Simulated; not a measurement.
# SiGe (model cell, started as CsCl type): phonon inputs changed

Aim: a phonon run on SiGe (model cell, started as CsCl type) at the usual settings, then tests of other inputs against it.

Method: DFT PBEsol, scalar-relativistic, plane waves, PAW.

The structure was built from a prototype and need not be the compound's stable phase.

## (1) The structure

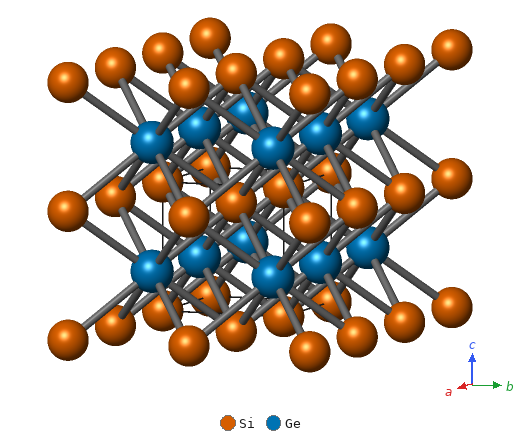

The cell as given, slightly off an axis (silicon orange, germanium blue). 3×2×2 cells are drawn. Some periodic images of atoms are drawn too.

## (2) Linear response at the zone centre

The cell comes from relaxations at this level that are not shown. The zone centre comes first: it holds the modes that light can see, as far as symmetry allows. No field response is asked, since the mesh shows no gap.

Input file input.yaml:

```yaml
crystal:
  lattice:
    - [3.1993734592, 0.0, 0.0]
    - [0.0, 3.1993734592, 0.0]
    - [0.0, 0.0, 3.1993734592]
  atoms:
    - { symbol: Si, position: [0.0, 0.0, 0.0] }
    - { symbol: Ge, position: [0.5, 0.5, 0.5] }
kpoints:
  mp_grid: { grid: [16, 16, 16] }
hamiltonian:
  xc: pbesol
scf:
  occupations: { method: methfessel_paxton, width: 0.2 }
output:
  eigenvalues: true
phonons:
  method: dfpt
```

On the command line:

```bash
$ dft run input.yaml --threads 4 --pin off --max-ram 7168MiB --backend cpu --events-out ev --progress --plain --runs-dir out
```

Numbers of over 12 decimals in the logs are rounded to 6 here.

What it wrote:

```text
Engine: dft, aarch64-unknown-linux-gnu
Pseudopotentials: kind: paw
Pseudopotential: Si, paw, valence charge 4, recommended cutoff 420 eV (normal), Si.paw
Pseudopotential: Ge, paw, valence charge 14, recommended cutoff 420 eV (normal), Ge.paw
Functional definition: PBEsol
  exchange = pbesol_x
  correlation = pbesol_c
Crystal: 2 atoms, lattice volume = 32.749 Å³
Basis set: ecut = 420 eV, 619 PW (Γ), exchange–correlation on 48×48×48 points (8 copies of the dense FFT grid, shifted against one another)
Bands: 13, of which v1, the nominal top of the filled ones, is band 9 counted from 1 (8 counted from 0)
Symmetry: 48 space group operations
k-points: 405 of 4096 (irreducible under 8 space group operations, time reversal used)
Non-local potential: Si, projectors of the file, l = 0: 2, l = 1: 2, l = 2: 2
Non-local potential: Ge, projectors of the file, l = 0: 2, l = 1: 2, l = 2: 3, l = 3: 1
PAW form: soft (Blöchl's): semilocal exchange-correlation on the pseudo side does not see the compensation charge
PAW frozen core: Si, regenerated for the run's functional, and the local potential with it (the file was generated under x = pbe(κ = 0.804, μ = 0.219515), c = pbe(β = 0.066725))
PAW frozen core: Ge, regenerated for the run's functional, and the local potential with it (the file was generated under x = pbe(κ = 0.804, μ = 0.219515), c = pbe(β = 0.066725))
PAW one-centre angular grid: Si, 110 points (default); XC on 64 Gauss nodes
PAW one-centre angular grid: Ge, 590 points (default); XC on 64 Gauss nodes
Initial density: superposition of atomic densities (neutral atoms: chi_scale 0, normalization atom), corrected by the library's trained network
Initial wavefunctions: pseudopotential atomic-orbital guess
Functional: x = pbesol(κ = 0.804, μ = 0.123457), c = pbesol(β = 0.046)
SCF iter   1: F=—  HF=-4874.168804 eV  |F-HF|=—  |Δ(HF+E_count)|=         —  Δρ=1.67e-3  dr2=1.12e-3  ethr=1.77e-3  ⟨swp⟩=5.2  Hψ=62894  notcnv=0  defer=23
automatic band count: the SCF goes on with 17 bands, as 13 were too few: the levels above may hold too much charge
preconditioner: auto → none  [metal: Δε(μ)=0.024 eV  Ē_g=24.125 eV  σ=0.200 eV  W_gap=0.10  n_scr=6 (ndim 8)  ℏωp=27.5 eV  f_vac=0.000  D(μ)=0.87/eV (n_scr^D=6)  sad-step TF]
SCF iter   2: F=—  HF=-4874.168299 eV  |F-HF|=—  |Δ(HF+E_count)|=   5.06e-4  S|Δr|=    0.00e0  Δρ=1.04e-3  dr2=4.22e-4  ethr=6.20e-6  ⟨swp⟩=1.7  Hψ=10619  notcnv=0  defer=23
SCF iter   3: F=—  HF=-4874.168209 eV  |F-HF|=—  |Δ(HF+E_count)|=   8.93e-5  S|Δr|=    0.00e0  Δρ=4.39e-4  dr2=4.51e-5  ethr=2.35e-6  ⟨swp⟩=2.0  Hψ=9448  notcnv=0  defer=23
SCF iter   4: F=—  HF=-4874.168165 eV  |F-HF|=—  |Δ(HF+E_count)|=   4.47e-5  S|Δr|=    0.00e0  Δρ=1.36e-4  dr2=1.30e-5  ethr=2.51e-7  ⟨swp⟩=2.0  Hψ=9486  notcnv=0  defer=23
SCF iter   5: F=—  HF=-4874.168158 eV  |F-HF|=—  |Δ(HF+E_count)|=   6.66e-6  S|Δr|=    0.00e0  Δρ=2.56e-5  dr2=1.69e-7  ethr=7.21e-8  ⟨swp⟩=2.7  Hψ=9101  notcnv=0  defer=23
SCF iter   6: F=—  HF=-4874.168158 eV  |F-HF|=—  |Δ(HF+E_count)|=   2.60e-7  S|Δr|=    0.00e0  Δρ=7.96e-6  dr2=1.39e-8  ethr=9.37e-10  ⟨swp⟩=2.0  Hψ=9485  notcnv=0  defer=23
SCF iter   7: F=—  HF=-4874.168158 eV  |F-HF|=—  |Δ(HF+E_count)|=   1.17e-8  S|Δr|=    0.00e0  Δρ=1.68e-6  dr2=6.41e-10  ethr=7.72e-11  ⟨swp⟩=2.2  Hψ=9169  notcnv=0  defer=23
SCF iter   8: F=—  HF=-4874.168158 eV  |F-HF|=—  |Δ(HF+E_count)|=  5.57e-10  S|Δr|=    0.00e0  Δρ=2.18e-7  dr2=1.08e-11  ethr=3.56e-12  ⟨swp⟩=2.0  Hψ=9339  notcnv=0  defer=23
SCF iter   9: F=-4874.168158 eV  HF=-4874.168158 eV  |F-HF|=9.09e-13  |Δ(HF+E_count)|=  1.18e-11  S|Δr|=    0.00e0  Δρ=2.09e-8  dr2=1.09e-13  ethr=1.00e-12  ⟨swp⟩=8.0  Hψ=29230  notcnv=0
SCF 1 converged in 9 iterations: F = -4874.168158 eV  dr2 = 1.09e-13
  greatest PAW one-centre occupation: 0.998 electrons in one spin orbital (limit 2), on the Ge atom at site 1 (counted from 0), in its partial waves of l = 2
DFPT response loops at Γ: preconditioner auto → Kerker (q_TF=auto, 2.469 Å⁻¹) (partly filled bands, converged f_vac=0.000); β = 1.00, the filter's whole step (`scf.mixing.beta` (0.50) is not read by the response loops under this deck's `scf.mixing.preconditioner`; to damp them name `kerker` or `kerker_dos`, under which they read `scf.mixing.beta`, and type it under 1.00, their step now; both keys bind the ground state too); Broyden in place of MSR1
SCF converged after 9 iterations
Stability not checked: this state was not tested for a lower state beside it, because cold or Methfessel-Paxton smearing, or corrected tetrahedra, fill the levels in a way that the test cannot read (fill_not_monotonic; see scf.lower_state_search)
Free energy (F): -4874.168158 eV
Harris-Foulkes:  -4874.168158 eV  (|F-HF|=9.09e-13)
Internal energy: -4874.170036 eV  (E = F + TS)
E sigma→0 (E₀):  -4874.168628 eV
Entropy (-TS):   0.001878 eV (0.939 meV/atom)
Fermi energy:    11.063539 eV
--- Per-component energies (eV) ---
  E_band       = -90.950556
  E_kinetic    = 151.070188
  E_local      = -2354.415453  (includes V_loc(G=0)·N_el)
  E_nonlocal   = 443.419411
  E_hartree    = 1045.842338
  E_xc         = -130.776181
  E_vxc        = -112.853540  (∫ρ·V_xc dr)
  E_paw        = -2474.515071  (= ΣΔE_a)
  E_vpaw       = -309.856125  (= ΣTr[D̂ρ^β])
  E_aug_tail   = 0.000308  (compensation charges beyond the density's cutoff)
  E_ewald      = -1555.745073
  E_core_change = 0.949497  (= ΣΔE_core)
  E_smearing   = 0.001878  (= −TS)
  E_closure    = -0.000000  (closes the sum)
  Σ components = -4874.168158   (vs F -4874.168158, Δ=0.00e0)
--- Band table (eV; the first three rows and the last of 405) ---
  k-point 0: bands = [... 5 lower, -2.7715, 10.3326, 10.5446, 10.5446, 10.5446, 14.4344, 14.4344, 21.4399, ... 4 higher]
  k-point 1: bands = [... 5 lower, -2.7152, 9.2851, 10.6000, 10.6000, 11.1851, 14.4868, 14.9868, 21.0735, ... 4 higher]
  k-point 2: bands = [... 5 lower, -2.5462, 7.9459, 10.7659, 10.7659, 11.6124, 14.6434, 16.3330, 20.2030, ... 4 higher]
  k-point 404: bands = [... 5 lower, 5.7978, 6.9889, 8.5236, 8.5236, 8.5236, 8.8670, 8.8670, 8.8670, ... 4 higher]
--- Phonons (Γ-DFPT): 2 representative perturbations + reference, on 405 of 4096 k-points (Σ response iterations 7) ---
  k mesh reduced under 8 symmetry operations, with k and −k counted as one. Each operation leaves every solved perturbation unchanged. A smaller set is not used because it would not reduce the number of displacements times k-points to solve
  ASR residual: 5.474e-6 → 0.000e0 eV/Å²; symmetrization residual: 6.173e-6 eV/Å²
  ASR residual per site (eV/Å²): 4.56e-6 5.47e-6
  Γ frequencies (cm⁻¹): 0.00 0.00 0.00 154.53 154.53 154.53
  non-analytic LO–TO correction: not included (Born effective charges unavailable; polar crystals: no LO–TO splitting at Γ)
```

The job ended after 12 s (4 threads of Arm Neoverse V2, shared host; peak memory 0.85 GiB).

The column dr2 measures how far the density is from self-consistency, as an energy; F and HF (Harris–Foulkes) agree once it is small.

This step gave:

| Property | Result |
| --- | --- |
| volume per atom | 16.37 Å³ |
| gap on the k-mesh | 0 eV |
| sum-rule residual before enforcement | 5.47e-6 eV/Å² |
| point group | m-3m |
| highest optical mode at the zone centre (no LO-TO term) | 154.5 cm⁻¹ |
| lowest optical zone-centre mode | 154.5 cm⁻¹ |

Patterns of degenerate modes are one choice out of their space. Modes at Γ, with each element's share of the kinetic energy:

```tsv
mode	frequency (cm⁻¹)	symmetry	Si %	Ge %
1	0.0	acoustic	28	72
2	0.0	acoustic	28	72
3	0.0	acoustic	28	72
4	154.5	T1u	72	28
5	154.5	T1u	72	28
6	154.5	T1u	72	28
```

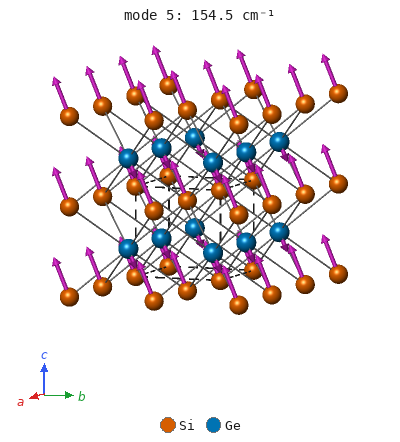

Displacement patterns of mode 5 at Γ; arrows are exaggerated. 3×2×2 cells are drawn. Some periodic images of atoms are drawn too.

Before it was imposed, the acoustic sum rule was missed by 5.5e-6 eV/Å². Small misses are needed for a sound result but don't prove that mesh and cutoff are converged. The lowest optical mode is real, 155 cm⁻¹.

## (3) The dispersion

Stability and thermal properties need the whole zone. Linear response on a 4×4×4 q mesh gives force constants as far as a supercell of that size would.

Changes to input.yaml since step 2:

```diff
@@ -18 +18,8 @@
   method: dfpt
+  qmesh: [4, 4, 4]
+  temperatures: { t_max: 1000, t_step: 50 }
+  qpath:
+    path:
+      - [[0.0, 0.0, 0.0], [0.0, 0.5, 0.0], [0.5, 0.5, 0.0], [0.0, 0.0, 0.0], [0.5, 0.5, 0.5], [0.0, 0.5, 0.0]]
+      - [[0.5, 0.5, 0.5], [0.5, 0.5, 0.0]]
+    npoints: 10
```

What it wrote:

```text
[...]
Crystal: 2 atoms, lattice volume = 32.749 Å³
Basis set: ecut = 420 eV, 619 PW (Γ), exchange–correlation on 48×48×48 points (8 copies of the dense FFT grid, shifted against one another)
Bands: 13, of which v1, the nominal top of the filled ones, is band 9 counted from 1 (8 counted from 0)
Symmetry: 48 space group operations
k-points: 165 of 4096
[...]
SCF iter   1: F=—  HF=-4874.168798 eV  |F-HF|=—  |Δ(HF+E_count)|=         —  Δρ=1.68e-3  dr2=1.12e-3  ethr=1.77e-3  ⟨swp⟩=5.2  Hψ=25643  notcnv=0  defer=10
[...]
SCF iter   9: F=-4874.168158 eV  HF=-4874.168158 eV  |F-HF|=9.09e-13  |Δ(HF+E_count)|=  9.09e-12  S|Δr|=    0.00e0  Δρ=1.67e-8  dr2=8.03e-14  ethr=1.00e-12  ⟨swp⟩=4.3  Hψ=8105  notcnv=0
SCF 1 converged in 9 iterations: F = -4874.168158 eV  dr2 = 8.03e-14
[...]
iter 1 solved again at ethr=7.73e-8 eV; its pass at ethr=3.10e-3 eV (dr2=1.39e-5 eV) is discarded
SCF iter   1: F=—  HF=-4874.168159 eV  |F-HF|=—  |Δ(HF+E_count)|=         —  Δρ=5.13e-7  dr2=2.96e-11  ethr=7.73e-8  ⟨swp⟩=2.8  Hψ=16634  notcnv=0
eigensolver tolerance schedule: the retry pair's looser diagonalisation over-reported the residual by 469997.15 of it (diagonalisation noise at an unbounded share of the residual, at the tolerance the schedule requests for it); recorded, not acted on — ethr = c·dr2/N_el stays at c = 1.0e-1
[...]
SCF iter   2: F=—  HF=-4874.168158 eV  |F-HF|=—  |Δ(HF+E_count)|=   8.35e-7  S|Δr|=    0.00e0  Δρ=4.43e-7  dr2=2.18e-11  ethr=1.00e-12  ⟨swp⟩=3.0  Hψ=5165  notcnv=0
[...]
SCF iter   4: F=-4874.168158 eV  HF=-4874.168158 eV  |F-HF|=6.37e-12  |Δ(HF+E_count)|=  5.46e-12  S|Δr|=    0.00e0  Δρ=1.49e-7  dr2=2.46e-12  ethr=1.00e-12  ⟨swp⟩=2.0  Hψ=3755  notcnv=0
SCF 2 converged in 4 iterations: F = -4874.168158 eV  dr2 = 2.46e-12
phonons: the bands overlap, so this run is a metal and interpolates without the dipole-dipole term. If the crystal is really an insulator or semiconductor, its LO-TO splitting is missing
NSCF: frozen V_eff on 165 k-points
[...]
DFPT response loops at q = (0, 0, 0) (fractional): preconditioner auto → Kerker (q_TF=auto, 2.469 Å⁻¹) (partly filled bands, converged f_vac=0.000); β = 1.00, the filter's whole step (`scf.mixing.beta` (0.50) is not read by the response loops under this deck's `scf.mixing.preconditioner`; to damp them name `kerker` or `kerker_dos`, under which they read `scf.mixing.beta`, and type it under 1.00, their step now; both keys bind the ground state too); Broyden in place of MSR1
[...]
SCF converged after 9 iterations
[...]
Free energy (F): -4874.168158 eV
[...]
Internal energy: -4874.170036 eV  (E = F + TS)
E sigma→0 (E₀):  -4874.168628 eV
Entropy (-TS):   0.001878 eV (0.939 meV/atom)
Fermi energy:    11.063539 eV
[...]
--- Band table (eV; the first three rows and the last of 165) ---
  k-point 0: bands = [... 5 lower, -2.7715, 10.3326, 10.5446, 10.5446, 10.5446, 14.4344, 14.4344, 21.4399, ... 4 higher]
  k-point 1: bands = [... 5 lower, -2.7152, 9.2851, 10.6000, 10.6000, 11.1851, 14.4868, 14.9868, 21.0735, ... 4 higher]
  k-point 2: bands = [... 5 lower, -2.5462, 7.9459, 10.7659, 10.7659, 11.6124, 14.6434, 16.3330, 20.2030, ... 4 higher]
  k-point 164: bands = [... 5 lower, 5.7978, 6.9889, 8.5236, 8.5236, 8.5236, 8.8670, 8.8670, 8.8670, ... 4 higher]
--- Phonons (Γ-DFPT): 2 representative perturbations + reference (Σ response iterations 7) ---
  ASR residual: 5.397e-6 → 0.000e0 eV/Å²; symmetrization residual: 6.546e-6 eV/Å²
  ASR residual per site (eV/Å²): 5.40e-6 3.96e-6
  Γ frequencies (cm⁻¹): 0.00 0.00 0.00 154.53 154.53 154.53
--- Phonons (arbitrary-q DFPT): 10 irreducible q on the 4×4×4 mesh ---
  q = [0.0000, 0.0000, 0.0000] (star 1, of the zone-centre solve; hermiticity 7.36e-6, symmetrization 2.42e-11): -0.00 -0.00 -0.00 154.53 154.53 154.53
  q = [0.0000, 0.0000, 0.2500] (star 6, 4 solved perturbations in 4032 linear systems a pass and spin channel, the states on 1296 of 4096 k-point pairs; hermiticity 1.49e-6, symmetrization 6.80e-13): 42.18 42.18 85.88 133.78 133.78 147.16
[...]
q = [0.0000, 0.2500, -0.5000] (star 12, 6 solved perturbations on 1296 of 4096 k-point pairs; hermiticity 4.51e-7, symmetrization 1.82e-14): 23.21 35.02 48.86 69.56 150.93 154.92
[...]
sum rule: each row above includes the acoustic sum rule's correction from the zone centre's row sums; it moved no ω² by more than (0.23 cm⁻¹)²
  mesh force constants: q→R imaginary residual 3.89e-18; ASR residual 5.397e-6 → 0.000e0 eV/Å²; symmetrization residual 2.220e-15 eV/Å²
  interpolated dispersion: 62 rows × 6 modes
  density of states and harmonic sums: on the 20×20×20 q-mesh, interpolated from the force constants of a 4×4×4 supercell (no non-analytic term)
  largest difference from the sums on the solved wave vectors: F 2.93e-2 eV, S 4.12e-5 and C_V 1.19e-5 eV/K
  zero-point energy: 0.034021 eV/cell   skipped modes (ω ≤ 0): 252, of them read as no rigid motion or as one in doubt: 249 (8.718e-1 modes/cell left out, lowest -98.25 cm⁻¹)   left out of the sums: 1.45e-1 of the cell's modes: C_V's classical limit lies that fraction below 3 k_B per atom; for a crystal, a wire or a layer, F and S can be off by more, and a phonons.interpolated_qmesh denser along its periods is the remedy for the sampling
```

Wall time 5.5 min (4 threads); peak memory 2.8 GiB; 21 min of CPU time.

This step gave:

```yaml
sum_rule_residual_before_enforcement: 5.40e-6 eV/Å²
lowest_frequency_on_the_path: -96.57 cm⁻¹
highest_frequency_on_the_path_or_at_a_solved_wavevector: 180.5 cm⁻¹
lowest_mode_on_the_q_mesh_acoustic_modes_at_gamma_apart: -96.57 cm⁻¹
```

Frequencies (cm⁻¹) solved at each irreducible wavevector; negative means imaginary. Frequencies by wavevector, by row:

```tsv
q in reciprocal lattice units	star	mode 1	mode 2	mode 3	mode 4	mode 5	mode 6
0 0 0	1	0	0	0	154.5	154.5	154.5
0 0 0.25	6	42.2	42.2	85.9	133.8	133.8	147.2
0 0 -0.5	3	77.6	77.6	121.8	122.2	122.2	141.7
0 0.25 0.25	12	17.9	47.4	61.7	103.8	141.3	174.5
0 0.25 -0.5	12	23.2	35	48.9	69.6	150.9	154.9
0 -0.5 -0.5	3	-85.9	-68.1	-25.8	-25.8	166.2	166.2
0.25 0.25 0.25	8	-96.6	66.8	66.8	136.5	136.5	150.4
0.25 0.25 -0.5	12	-51.8	-36.8	104.5	139.8	140.3	154.7
0.25 -0.5 -0.5	6	81.2	87.1	87.1	106.9	179.4	179.4
-0.5 -0.5 -0.5	1	135.4	135.4	135.4	174	174	174
```

Symmetry leaves 10 wavevectors to solve. The lowest mode among them, the acoustic zeros apart, lies at q = (0.25, 0.25, 0.25) and is imaginary, 96.6i cm⁻¹, so the energy falls along it.

## (4) Test: Fermi-Dirac smearing 1 eV

The change under test: Fermi-Dirac smearing 1 eV. Smearing changes how the states near the Fermi level or the gap screen a displacement. Against the base run the input also has a 2×2×2 q mesh and a cap on SCF iterations.

Changes to input.yaml since step 3:

```diff
@@ -13,3 +13,4 @@
 scf:
-  occupations: { method: methfessel_paxton, width: 0.2 }
+  occupations: { method: fermi_dirac, width: 1.0 }
+  max_iter: 70
 output:
@@ -18,3 +19,3 @@
   method: dfpt
-  qmesh: [4, 4, 4]
+  qmesh: [2, 2, 2]
   temperatures: { t_max: 1000, t_step: 50 }
```

What it wrote:

```text
band count auto-derived: 18 (N_el = 18.0; filled up to band 9; 13 by the electrons, moments and atoms)
[...]
Crystal: 2 atoms, lattice volume = 32.749 Å³
Basis set: ecut = 420 eV, 619 PW (Γ), exchange–correlation on 48×48×48 points (8 copies of the dense FFT grid, shifted against one another)
Bands: 18, of which v1, the nominal top of the filled ones, is band 9 counted from 1 (8 counted from 0)
Symmetry: 48 space group operations
k-points: 165 of 4096
[...]
SCF iter   1: F=—  HF=-4875.666962 eV  |F-HF|=—  |Δ(HF+E_count)|=         —  Δρ=1.47e-3  dr2=5.98e-4  ethr=1.77e-3  ⟨swp⟩=5.2  Hψ=14070  notcnv=0
[...]
SCF iter   9: F=-4875.666707 eV  HF=-4875.666707 eV  |F-HF|=1.82e-12  |Δ(HF+E_count)|=  4.55e-11  Δρ=7.74e-9  dr2=8.38e-15  ethr=1.00e-12  ⟨swp⟩=5.0  Hψ=11154  notcnv=0
SCF 1 converged in 9 iterations: F = -4875.666707 eV  dr2 = 8.38e-15
[...]
SCF iter   3: F=-4875.666707 eV  HF=-4875.666707 eV  |F-HF|=2.73e-12  |Δ(HF+E_count)|=  9.09e-13  Δρ=6.73e-8  dr2=7.70e-13  ethr=1.00e-12  ⟨swp⟩=1.0  Hψ=7052  notcnv=0
SCF 2 converged in 3 iterations: F = -4875.666707 eV  dr2 = 7.70e-13
[...]
SCF converged after 9 iterations
Free energy (F): -4875.666707 eV
[...]
Internal energy: -4872.724428 eV  (E = F + TS)
E sigma→0 (E₀):  -4874.195568 eV
Entropy (-TS):   -2.942278 eV (-1471.139 meV/atom)
Fermi energy:    11.025017 eV
[...]
--- Band table (eV; the first three rows and the last of 165) ---
  k-point 0: bands = [... 5 lower, -2.7683, 10.3433, 10.5492, 10.5492, 10.5492, 14.4350, 14.4350, 21.4491, ... 5 higher]
  k-point 1: bands = [... 5 lower, -2.7120, 9.2920, 10.6047, 10.6047, 11.1929, 14.4873, 14.9880, 21.0823, ... 5 higher]
  k-point 2: bands = [... 5 lower, -2.5430, 7.9519, 10.7706, 10.7706, 11.6202, 14.6440, 16.3353, 20.2110, ... 5 higher]
  k-point 164: bands = [... 5 lower, 5.8002, 7.0033, 8.5231, 8.5231, 8.5231, 8.8728, 8.8728, 8.8728, ... 5 higher]
[...]
ASR residual: 2.900e-4 → 0.000e0 eV/Å²; symmetrization residual: 5.981e-6 eV/Å²
  ASR residual per site (eV/Å²): 2.71e-4 2.90e-4
  Γ frequencies (cm⁻¹): 0.00 0.00 0.00 159.89 159.89 159.89
--- Phonons (arbitrary-q DFPT): 4 irreducible q on the 2×2×2 mesh ---
[...]
interpolated dispersion: 62 rows × 6 modes
[...]
zero-point energy: 0.041291 eV/cell   skipped modes (ω ≤ 0): 3   left out of the sums: 6.25e-5 of the cell's modes: C_V's classical limit lies that fraction below 3 k_B per atom; for a crystal, a wire or a layer, F and S can be off by more, and a phonons.interpolated_qmesh denser along its periods is the remedy for the sampling
```

The job ended after 68 s (4 threads; peak memory 1.3 GiB).

The run finished. A setting was moved off its sound value on purpose, so it serves as a test and not as the result.

The fault put into the input: a smearing of electronvolts.

(Part 1 of 2 ends here.)

[Logs are printed without paths, hosts, clocks, repeated set-up lines and the standing remarks that a program may print on its own settings, such as how far it seeks lower states.]

[Hosts, paths, dates, database ids (printed as entryN), source tags and the programs' standing remarks are cut or masked in the printed files.]
